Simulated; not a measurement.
# CdTe: one crystal, several gaps

CdTe in the cubic space group F4̄3m, with a = 6.559 Å. Every run used the same cell, in the unnamed code. It was relaxed with r²SCAN.

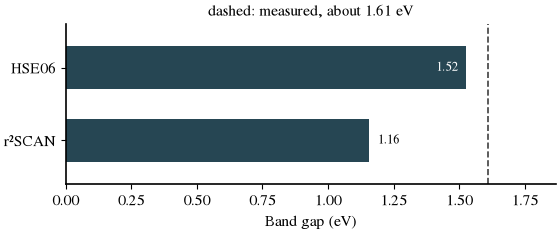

r²SCAN gives the smallest gap, 1.16 eV, and HSE06 the largest, 1.52 eV. Beside the measured gap of about 1.61 eV, r²SCAN lies 28 % too low and HSE06 5 % too low. Both place the band edges at Γ, so the gap is direct. None of the runs has spin–orbit coupling, which would lower the gaps somewhat.

Values given without a source come from calculations.

Measured cost of this study's runs, whether or not they are used above (unnamed code, r2SCAN, CdTe, 2 atoms, k-mesh 6×6×6, cutoff 500 eV), all on 4 threads of Intel Xeon at 2.50GHz (Skylake/Cascade Lake), shared host:

| run | dense mesh | runs | wall time |
| --- | --- | --- | --- |
| SCF | – | 1 | 5.5 s |
| cell relaxation | – | 2 | 26 to 27 s each |
| SCF, dense-mesh levels and bands, from a saved state | 12×12×12 | 1 | 16 s |
| SCF and states at listed k-points, from a saved state | – | 1 | 16 s |

Each time is that of one step. Some steps read the files of earlier runs, which need not all be listed here.
